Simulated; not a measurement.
Run report: CH4BS, molecular dynamics (part 1 of 5)

System: CH4BS, multiplicity 2.
Method: UKS PBE0/cc-pVDZ.

It belongs to a series of runs on one base structure; here: dynamics from the highest image of the converged band.

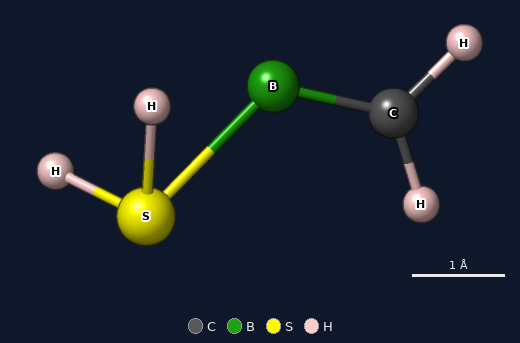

Figure 1. The structure as given in the input (ball-and-stick view, seen at a tilt).

The input:
```yaml
crystal:
  periodic: [false, false, false]
  atoms:
    - { symbol: C, position_ang: [-0.905133, 0.625705, -0.846972] }
    - { symbol: B, position_ang: [-0.369553, 0.126634, 0.363747] }
    - { symbol: S, position_ang: [1.495817, -0.644646, 0.518226] }
    - { symbol: H, position_ang: [-0.416491, 0.472416, -1.816888] }
    - { symbol: H, position_ang: [-1.857328, 1.164258, -0.883256] }
    - { symbol: H, position_ang: [0.887808, 0.087423, 1.569978] }
    - { symbol: H, position_ang: [1.164869, -1.831801, 1.095165] }
magnetization:
  spin_polarized: true
  initial_magnetization: 1
basis:
  gaussian: { orbitals: cc-pVDZ }
hamiltonian:
  xc: pbe0
md:
  timestep: 0.5
  n_steps: 200
  ensemble: nve
  temperature: 100.0
  initial_velocities: maxwell_boltzmann
  seed: 10769
```

Run as:
```bash
dft run input.yaml --threads 2 --pin off --max-ram 3072MiB --backend cpu --events-out ev --progress --plain --runs-dir out
```

What the program printed:
```
Engine: dft, x86_64-unknown-linux-gnu
Functional definition: PBE0
  parameter a = 0.25
  parameter kappa = 0.804
  parameter beta = 0.06672455060314922
  exchange = (1 - a)*pbe_x(kappa = kappa, mu = beta*pi^2/3) + a*exact_x
  correlation = pbe_c(beta = beta)
727 factors; integrals over basis functions are off by at most 3.4e-4 eV
mean field evaluation 1: about -12595.7603 eV, gradient 3.7e1 eV
mean field evaluation 2: about -12558.6418 eV, gradient 7.3e1 eV
mean field evaluation 4: about -12603.3664 eV, gradient 6.7e0 eV
mean field evaluation 8: about -12603.6777 eV, gradient 5.3e-1 eV
mean field evaluation 16: about -12603.6808 eV, gradient 4.1e-3 eV
mean field -12603.68084820 eV, -463.1767280896 hartree, gradient 8.8e-5 eV, S^2 0.769558; 0 other end points of the search recorded, 0 dependent functions left out
the calculation of the forces begins
reference -12603.68087070 eV, -463.1767289163 hartree; 16, 15 occupied and 50, 51 virtual orbitals, 727 factors
md step     0: t =     0.00 fs  T =   100.0 K  F+E_penalty+E_count = -12603.68084820 eV  E_kin = 0.064630 eV  conserved = -12603.61621820 eV  (36 SCF iters)
these checks for a lower state are left out or cut short: starts, cluster_reference, orbital_swaps, neighbouring_geometries, increment
727 factors; integrals over basis functions are off by at most 3.4e-4 eV
mean field -12603.67960929 eV, -463.1766825606 hartree, gradient 1.9e-5 eV, S^2 0.769447; 0 other end points of the search recorded, 0 dependent functions left out
the calculation of the forces begins
reference -12603.67963180 eV, -463.1766833878 hartree; 16, 15 occupied and 50, 51 virtual orbitals, 727 factors
md step     1: t =     0.50 fs  T =    98.1 K  F+E_penalty+E_count = -12603.67960929 eV  E_kin = 0.063405 eV  conserved = -12603.61620387 eV  (33 SCF iters)
[... from here on the SCF iterations and repeated set-up lines of each step are left out, up to the last step ...]
md step     2: t =     1.00 fs  T =    92.9 K  F+E_penalty+E_count = -12603.67619188 eV  E_kin = 0.060038 eV  conserved = -12603.61615355 eV  (33 SCF iters)
md step     3: t =     1.50 fs  T =    85.6 K  F+E_penalty+E_count = -12603.67140153 eV  E_kin = 0.055321 eV  conserved = -12603.61608099 eV  (33 SCF iters)
md step     4: t =     2.00 fs  T =    78.0 K  F+E_penalty+E_count = -12603.66638757 eV  E_kin = 0.050380 eV  conserved = -12603.61600720 eV  (33 SCF iters)
md step     5: t =     2.50 fs  T =    71.7 K  F+E_penalty+E_count = -12603.66231548 eV  E_kin = 0.046362 eV  conserved = -12603.61595329 eV  (33 SCF iters)
md step     6: t =     3.00 fs  T =    68.2 K  F+E_penalty+E_count = -12603.66003787 eV  E_kin = 0.044105 eV  conserved = -12603.61593318 eV  (32 SCF iters)
md step     7: t =     3.50 fs  T =    68.0 K  F+E_penalty+E_count = -12603.65987832 eV  E_kin = 0.043930 eV  conserved = -12603.61594881 eV  (33 SCF iters)
md step     8: t =     4.00 fs  T =    70.6 K  F+E_penalty+E_count = -12603.66160075 eV  E_kin = 0.045610 eV  conserved = -12603.61599035 eV  (32 SCF iters)
md step     9: t =     4.50 fs  T =    75.1 K  F+E_penalty+E_count = -12603.66456258 eV  E_kin = 0.048522 eV  conserved = -12603.61604031 eV  (32 SCF iters)
md step    10: t =     5.00 fs  T =    80.3 K  F+E_penalty+E_count = -12603.66798392 eV  E_kin = 0.051903 eV  conserved = -12603.61608082 eV  (32 SCF iters)
md step    11: t =     5.50 fs  T =    85.3 K  F+E_penalty+E_count = -12603.67122843 eV  E_kin = 0.055129 eV  conserved = -12603.61609922 eV  (31 SCF iters)
md step    12: t =     6.00 fs  T =    89.6 K  F+E_penalty+E_count = -12603.67400401 eV  E_kin = 0.057913 eV  conserved = -12603.61609131 eV  (30 SCF iters)
md step    13: t =     6.50 fs  T =    93.4 K  F+E_penalty+E_count = -12603.67643133 eV  E_kin = 0.060370 eV  conserved = -12603.61606152 eV  (30 SCF iters)
md step    14: t =     7.00 fs  T =    97.4 K  F+E_penalty+E_count = -12603.67897800 eV  E_kin = 0.062958 eV  conserved = -12603.61602016 eV  (30 SCF iters)
md step    15: t =     7.50 fs  T =   102.6 K  F+E_penalty+E_count = -12603.68229958 eV  E_kin = 0.066320 eV  conserved = -12603.61597933 eV  (31 SCF iters)
md step    16: t =     8.00 fs  T =   110.0 K  F+E_penalty+E_count = -12603.68705099 eV  E_kin = 0.071102 eV  conserved = -12603.61594886 eV  (32 SCF iters)
md step    17: t =     8.50 fs  T =   120.4 K  F+E_penalty+E_count = -12603.69373216 eV  E_kin = 0.077799 eV  conserved = -12603.61593360 eV  (33 SCF iters)
md step    18: t =     9.00 fs  T =   134.1 K  F+E_penalty+E_count = -12603.70261061 eV  E_kin = 0.086678 eV  conserved = -12603.61593278 eV  (33 SCF iters)
md step    19: t =     9.50 fs  T =   151.3 K  F+E_penalty+E_count = -12603.71373166 eV  E_kin = 0.097790 eV  conserved = -12603.61594150 eV  (32 SCF iters)
md step    20: t =    10.00 fs  T =   171.8 K  F+E_penalty+E_count = -12603.72699463 eV  E_kin = 0.111041 eV  conserved = -12603.61595346 eV  (32 SCF iters)
md step    21: t =    10.50 fs  T =   195.4 K  F+E_penalty+E_count = -12603.74225166 eV  E_kin = 0.126288 eV  conserved = -12603.61596363 eV  (32 SCF iters)
md step    22: t =    11.00 fs  T =   221.9 K  F+E_penalty+E_count = -12603.75938418 eV  E_kin = 0.143413 eV  conserved = -12603.61597080 eV  (37 SCF iters)
md step    23: t =    11.50 fs  T =   251.2 K  F+E_penalty+E_count = -12603.77832291 eV  E_kin = 0.162345 eV  conserved = -12603.61597775 eV  (32 SCF iters)
md step    24: t =    12.00 fs  T =   283.2 K  F+E_penalty+E_count = -12603.79900711 eV  E_kin = 0.183018 eV  conserved = -12603.61598915 eV  (32 SCF iters)
md step    25: t =    12.50 fs  T =   317.7 K  F+E_penalty+E_count = -12603.82131049 eV  E_kin = 0.205302 eV  conserved = -12603.61600881 eV  (32 SCF iters)
md step    26: t =    13.00 fs  T =   354.2 K  F+E_penalty+E_count = -12603.84498112 eV  E_kin = 0.228945 eV  conserved = -12603.61603646 eV  (40 SCF iters)
md step    27: t =    13.50 fs  T =   392.3 K  F+E_penalty+E_count = -12603.86964122 eV  E_kin = 0.253574 eV  conserved = -12603.61606704 eV  (40 SCF iters)
md step    28: t =    14.00 fs  T =   431.3 K  F+E_penalty+E_count = -12603.89485999 eV  E_kin = 0.278767 eV  conserved = -12603.61609300 eV  (39 SCF iters)
md step    29: t =    14.50 fs  T =   470.6 K  F+E_penalty+E_count = -12603.92026560 eV  E_kin = 0.304157 eV  conserved = -12603.61610888 eV  (39 SCF iters)
md step    30: t =    15.00 fs  T =   509.8 K  F+E_penalty+E_count = -12603.94563035 eV  E_kin = 0.329515 eV  conserved = -12603.61611518 eV  (39 SCF iters)
md step    31: t =    15.50 fs  T =   548.9 K  F+E_penalty+E_count = -12603.97087038 eV  E_kin = 0.354751 eV  conserved = -12603.61611926 eV  (40 SCF iters)
md step    32: t =    16.00 fs  T =   587.7 K  F+E_penalty+E_count = -12603.99594539 eV  E_kin = 0.379813 eV  conserved = -12603.61613245 eV  (39 SCF iters)
md step    33: t =    16.50 fs  T =   625.9 K  F+E_penalty+E_count = -12604.02069937 eV  E_kin = 0.404534 eV  conserved = -12603.61616490 eV  (39 SCF iters)
md step    34: t =    17.00 fs  T =   663.0 K  F+E_penalty+E_count = -12604.04471722 eV  E_kin = 0.428497 eV  conserved = -12603.61622062 eV  (39 SCF iters)
md step    35: t =    17.50 fs  T =   697.8 K  F+E_penalty+E_count = -12604.06726842 eV  E_kin = 0.450973 eV  conserved = -12603.61629522 eV  (39 SCF iters)
md step    36: t =    18.00 fs  T =   728.8 K  F+E_penalty+E_count = -12604.08737055 eV  E_kin = 0.470993 eV  conserved = -12603.61637744 eV  (39 SCF iters)
md step    37: t =    18.50 fs  T =   754.3 K  F+E_penalty+E_count = -12604.10395432 eV  E_kin = 0.487502 eV  conserved = -12603.61645255 eV  (40 SCF iters)
md step    38: t =    19.00 fs  T =   773.0 K  F+E_penalty+E_count = -12604.11607641 eV  E_kin = 0.499569 eV  conserved = -12603.61650722 eV  (40 SCF iters)
md step    39: t =    19.50 fs  T =   783.8 K  F+E_penalty+E_count = -12604.12311693 eV  E_kin = 0.506585 eV  conserved = -12603.61653182 eV  (40 SCF iters)
md step    40: t =    20.00 fs  T =   786.6 K  F+E_penalty+E_count = -12604.12492039 eV  E_kin = 0.508399 eV  conserved = -12603.61652189 eV  (39 SCF iters)
md step    41: t =    20.50 fs  T =   782.0 K  F+E_penalty+E_count = -12604.12185624 eV  E_kin = 0.505377 eV  conserved = -12603.61647885 eV  (40 SCF iters)
md step    42: t =    21.00 fs  T =   771.1 K  F+E_penalty+E_count = -12604.11478741 eV  E_kin = 0.498377 eV  conserved = -12603.61641042 eV  (36 SCF iters)
md step    43: t =    21.50 fs  T =   756.0 K  F+E_penalty+E_count = -12604.10494476 eV  E_kin = 0.488616 eV  conserved = -12603.61632913 eV  (40 SCF iters)
md step    44: t =    22.00 fs  T =   738.8 K  F+E_penalty+E_count = -12604.09372215 eV  E_kin = 0.477471 eV  conserved = -12603.61625110 eV  (41 SCF iters)
md step    45: t =    22.50 fs  T =   721.4 K  F+E_penalty+E_count = -12604.08241660 eV  E_kin = 0.466223 eV  conserved = -12603.61619338 eV  (40 SCF iters)
md step    46: t =    23.00 fs  T =   705.2 K  F+E_penalty+E_count = -12604.07195877 eV  E_kin = 0.455789 eV  conserved = -12603.61616969 eV  (41 SCF iters)
md step    47: t =    23.50 fs  T =   690.9 K  F+E_penalty+E_count = -12604.06270063 eV  E_kin = 0.446515 eV  conserved = -12603.61618562 eV  (41 SCF iters)
md step    48: t =    24.00 fs  T =   677.9 K  F+E_penalty+E_count = -12604.05433223 eV  E_kin = 0.438096 eV  conserved = -12603.61623597 eV  (42 SCF iters)
md step    49: t =    24.50 fs  T =   664.8 K  F+E_penalty+E_count = -12604.04596838 eV  E_kin = 0.429663 eV  conserved = -12603.61630547 eV  (41 SCF iters)
md step    50: t =    25.00 fs  T =   649.9 K  F+E_penalty+E_count = -12604.03639376 eV  E_kin = 0.420021 eV  conserved = -12603.61637279 eV  (42 SCF iters)
md step    51: t =    25.50 fs  T =   631.3 K  F+E_penalty+E_count = -12604.02440291 eV  E_kin = 0.407986 eV  conserved = -12603.61641657 eV  (41 SCF iters)
md step    52: t =    26.00 fs  T =   607.6 K  F+E_penalty+E_count = -12604.00914073 eV  E_kin = 0.392719 eV  conserved = -12603.61642147 eV  (42 SCF iters)
md step    53: t =    26.50 fs  T =   578.6 K  F+E_penalty+E_count = -12603.99034973 eV  E_kin = 0.373968 eV  conserved = -12603.61638199 eV  (42 SCF iters)
md step    54: t =    27.00 fs  T =   544.9 K  F+E_penalty+E_count = -12603.96846270 eV  E_kin = 0.352159 eV  conserved = -12603.61630362 eV  (41 SCF iters)
md step    55: t =    27.50 fs  T =   508.0 K  F+E_penalty+E_count = -12603.94452485 eV  E_kin = 0.328324 eV  conserved = -12603.61620065 eV  (42 SCF iters)
md step    56: t =    28.00 fs  T =   470.2 K  F+E_penalty+E_count = -12603.91997394 eV  E_kin = 0.303881 eV  conserved = -12603.61609332 eV  (42 SCF iters)
md step    57: t =    28.50 fs  T =   433.7 K  F+E_penalty+E_count = -12603.89633263 eV  E_kin = 0.280330 eV  conserved = -12603.61600237 eV  (42 SCF iters)
md step    58: t =    29.00 fs  T =   400.7 K  F+E_penalty+E_count = -12603.87488975 eV  E_kin = 0.258945 eV  conserved = -12603.61594435 eV  (33 SCF iters)
md step    59: t =    29.50 fs  T =   372.2 K  F+E_penalty+E_count = -12603.85644883 eV  E_kin = 0.240522 eV  conserved = -12603.61592726 eV  (32 SCF iters)
md step    60: t =    30.00 fs  T =   348.5 K  F+E_penalty+E_count = -12603.84120983 eV  E_kin = 0.225262 eV  conserved = -12603.61594799 eV  (33 SCF iters)
md step    61: t =    30.50 fs  T =   329.3 K  F+E_penalty+E_count = -12603.82881880 eV  E_kin = 0.212826 eV  conserved = -12603.61599327 eV  (37 SCF iters)
md step    62: t =    31.00 fs  T =   313.4 K  F+E_penalty+E_count = -12603.81857111 eV  E_kin = 0.202527 eV  conserved = -12603.61604367 eV  (32 SCF iters)
md step    63: t =    31.50 fs  T =   299.6 K  F+E_penalty+E_count = -12603.80970419 eV  E_kin = 0.193624 eV  conserved = -12603.61608062 eV  (33 SCF iters)
md step    64: t =    32.00 fs  T =   287.1 K  F+E_penalty+E_count = -12603.80167621 eV  E_kin = 0.185583 eV  conserved = -12603.61609277 eV  (32 SCF iters)
md step    65: t =    32.50 fs  T =   275.8 K  F+E_penalty+E_count = -12603.79433056 eV  E_kin = 0.178250 eV  conserved = -12603.61608023 eV  (33 SCF iters)
md step    66: t =    33.00 fs  T =   265.9 K  F+E_penalty+E_count = -12603.78788847 eV  E_kin = 0.171835 eV  conserved = -12603.61605333 eV  (32 SCF iters)
md step    67: t =    33.50 fs  T =   258.0 K  F+E_penalty+E_count = -12603.78278713 eV  E_kin = 0.166760 eV  conserved = -12603.61602723 eV  (33 SCF iters)
md step    68: t =    34.00 fs  T =   252.9 K  F+E_penalty+E_count = -12603.77944572 eV  E_kin = 0.163431 eV  conserved = -12603.61601487 eV  (33 SCF iters)
md step    69: t =    34.50 fs  T =   250.7 K  F+E_penalty+E_count = -12603.77806615 eV  E_kin = 0.162044 eV  conserved = -12603.61602174 eV  (32 SCF iters)
md step    70: t =    35.00 fs  T =   251.4 K  F+E_penalty+E_count = -12603.77854762 eV  E_kin = 0.162503 eV  conserved = -12603.61604482 eV  (33 SCF iters)
md step    71: t =    35.50 fs  T =   254.5 K  F+E_penalty+E_count = -12603.78053203 eV  E_kin = 0.164457 eV  conserved = -12603.61607543 eV  (32 SCF iters)
md step    72: t =    36.00 fs  T =   259.1 K  F+E_penalty+E_count = -12603.78353741 eV  E_kin = 0.167433 eV  conserved = -12603.61610396 eV  (32 SCF iters)
md step    73: t =    36.50 fs  T =   264.6 K  F+E_penalty+E_count = -12603.78710850 eV  E_kin = 0.170985 eV  conserved = -12603.61612375 eV  (32 SCF iters)
md step    74: t =    37.00 fs  T =   270.4 K  F+E_penalty+E_count = -12603.79092309 eV  E_kin = 0.174790 eV  conserved = -12603.61613292 eV  (30 SCF iters)
md step    75: t =    37.50 fs  T =   276.5 K  F+E_penalty+E_count = -12603.79482489 eV  E_kin = 0.178691 eV  conserved = -12603.61613388 eV  (30 SCF iters)
md step    76: t =    38.00 fs  T =   282.6 K  F+E_penalty+E_count = -12603.79878855 eV  E_kin = 0.182657 eV  conserved = -12603.61613142 eV  (30 SCF iters)
md step    77: t =    38.50 fs  T =   288.9 K  F+E_penalty+E_count = -12603.80284547 eV  E_kin = 0.186715 eV  conserved = -12603.61613074 eV  (32 SCF iters)
md step    78: t =    39.00 fs  T =   295.3 K  F+E_penalty+E_count = -12603.80700556 eV  E_kin = 0.190871 eV  conserved = -12603.61613482 eV  (32 SCF iters)
md step    79: t =    39.50 fs  T =   301.8 K  F+E_penalty+E_count = -12603.81120906 eV  E_kin = 0.195066 eV  conserved = -12603.61614346 eV  (32 SCF iters)
md step    80: t =    40.00 fs  T =   308.2 K  F+E_penalty+E_count = -12603.81532854 eV  E_kin = 0.199176 eV  conserved = -12603.61615293 eV  (32 SCF iters)
md step    81: t =    40.50 fs  T =   314.2 K  F+E_penalty+E_count = -12603.81922640 eV  E_kin = 0.203070 eV  conserved = -12603.61615689 eV  (32 SCF iters)
md step    82: t =    41.00 fs  T =   319.8 K  F+E_penalty+E_count = -12603.82285174 eV  E_kin = 0.206703 eV  conserved = -12603.61614886 eV  (32 SCF iters)
md step    83: t =    41.50 fs  T =   325.3 K  F+E_penalty+E_count = -12603.82633813 eV  E_kin = 0.210212 eV  conserved = -12603.61612565 eV  (32 SCF iters)
md step    84: t =    42.00 fs  T =   331.1 K  F+E_penalty+E_count = -12603.83004962 eV  E_kin = 0.213959 eV  conserved = -12603.61609038 eV  (33 SCF iters)
md step    85: t =    42.50 fs  T =   338.0 K  F+E_penalty+E_count = -12603.83453056 eV  E_kin = 0.218477 eV  conserved = -12603.61605323 eV  (33 SCF iters)
md step    86: t =    43.00 fs  T =   347.1 K  F+E_penalty+E_count = -12603.84035089 eV  E_kin = 0.224323 eV  conserved = -12603.61602830 eV  (33 SCF iters)
md step    87: t =    43.50 fs  T =   358.8 K  F+E_penalty+E_count = -12603.84789363 eV  E_kin = 0.231866 eV  conserved = -12603.61602771 eV  (32 SCF iters)
md step    88: t =    44.00 fs  T =   373.1 K  F+E_penalty+E_count = -12603.85717319 eV  E_kin = 0.241117 eV  conserved = -12603.61605570 eV  (32 SCF iters)
md step    89: t =    44.50 fs  T =   389.4 K  F+E_penalty+E_count = -12603.86777417 eV  E_kin = 0.251668 eV  conserved = -12603.61610591 eV  (31 SCF iters)
md step    90: t =    45.00 fs  T =   406.6 K  F+E_penalty+E_count = -12603.87895160 eV  E_kin = 0.262788 eV  conserved = -12603.61616317 eV  (31 SCF iters)
md step    91: t =    45.50 fs  T =   423.4 K  F+E_penalty+E_count = -12603.88986252 eV  E_kin = 0.273653 eV  conserved = -12603.61620979 eV  (32 SCF iters)
md step    92: t =    46.00 fs  T =   438.8 K  F+E_penalty+E_count = -12603.89983792 eV  E_kin = 0.283606 eV  conserved = -12603.61623212 eV  (32 SCF iters)
md step    93: t =    46.50 fs  T =   452.4 K  F+E_penalty+E_count = -12603.90859224 eV  E_kin = 0.292367 eV  conserved = -12603.61622530 eV  (32 SCF iters)
md step    94: t =    47.00 fs  T =   464.3 K  F+E_penalty+E_count = -12603.91629789 eV  E_kin = 0.300104 eV  conserved = -12603.61619423 eV  (32 SCF iters)
md step    95: t =    47.50 fs  T =   475.6 K  F+E_penalty+E_count = -12603.92350788 eV  E_kin = 0.307357 eV  conserved = -12603.61615119 eV  (33 SCF iters)
md step    96: t =    48.00 fs  T =   487.2 K  F+E_penalty+E_count = -12603.93096199 eV  E_kin = 0.314851 eV  conserved = -12603.61611148 eV  (33 SCF iters)
md step    97: t =    48.50 fs  T =   500.2 K  F+E_penalty+E_count = -12603.93934416 eV  E_kin = 0.323255 eV  conserved = -12603.61608877 eV  (32 SCF iters)
md step    98: t =    49.00 fs  T =   515.2 K  F+E_penalty+E_count = -12603.94906544 eV  E_kin = 0.332974 eV  conserved = -12603.61609096 eV  (32 SCF iters)
md step    99: t =    49.50 fs  T =   532.3 K  F+E_penalty+E_count = -12603.96013345 eV  E_kin = 0.344014 eV  conserved = -12603.61611916 eV  (31 SCF iters)
md step   100: t =    50.00 fs  T =   550.8 K  F+E_penalty+E_count = -12603.97213444 eV  E_kin = 0.355967 eV  conserved = -12603.61616733 eV  (32 SCF iters)
md step   101: t =    50.50 fs  T =   569.5 K  F+E_penalty+E_count = -12603.98432484 eV  E_kin = 0.368100 eV  conserved = -12603.61622526 eV  (32 SCF iters)
md step   102: t =    51.00 fs  T =   587.2 K  F+E_penalty+E_count = -12603.99579389 eV  E_kin = 0.379512 eV  conserved = -12603.61628144 eV  (33 SCF iters)
md step   103: t =    51.50 fs  T =   602.4 K  F+E_penalty+E_count = -12604.00564818 eV  E_kin = 0.389322 eV  conserved = -12603.61632608 eV  (33 SCF iters)
md step   104: t =    52.00 fs  T =   614.0 K  F+E_penalty+E_count = -12604.01317006 eV  E_kin = 0.396817 eV  conserved = -12603.61635338 eV  (33 SCF iters)
md step   105: t =    52.50 fs  T =   621.3 K  F+E_penalty+E_count = -12604.01791456 eV  E_kin = 0.401553 eV  conserved = -12603.61636166 eV  (33 SCF iters)
md step   106: t =    53.00 fs  T =   624.1 K  F+E_penalty+E_count = -12604.01973453 eV  E_kin = 0.403381 eV  conserved = -12603.61635388 eV  (38 SCF iters)
md step   107: t =    53.50 fs  T =   622.6 K  F+E_penalty+E_count = -12604.01873725 eV  E_kin = 0.402402 eV  conserved = -12603.61633538 eV  (33 SCF iters)
md step   108: t =    54.00 fs  T =   617.2 K  F+E_penalty+E_count = -12604.01519921 eV  E_kin = 0.398887 eV  conserved = -12603.61631202 eV  (32 SCF iters)
md step   109: t =    54.50 fs  T =   608.4 K  F+E_penalty+E_count = -12604.00947184 eV  E_kin = 0.393184 eV  conserved = -12603.61628829 eV  (33 SCF iters)
md step   110: t =    55.00 fs  T =   596.7 K  F+E_penalty+E_count = -12604.00191084 eV  E_kin = 0.385645 eV  conserved = -12603.61626604 eV  (32 SCF iters)
md step   111: t =    55.50 fs  T =   582.7 K  F+E_penalty+E_count = -12603.99284759 eV  E_kin = 0.376603 eV  conserved = -12603.61624469 eV  (33 SCF iters)
md step   112: t =    56.00 fs  T =   566.9 K  F+E_penalty+E_count = -12603.98260047 eV  E_kin = 0.366378 eV  conserved = -12603.61622245 eV  (33 SCF iters)
md step   113: t =    56.50 fs  T =   549.8 K  F+E_penalty+E_count = -12603.97150672 eV  E_kin = 0.355309 eV  conserved = -12603.61619763 eV  (32 SCF iters)
```

The PBE0/cc-pVDZ dynamics run behind this (7 atoms in its input) took 2.1 min of wall time on 2 threads of AMD EPYC 9B45 (Zen 5), with a peak memory of 0.17 GiB. The host was shared with other jobs. The program was a development build.
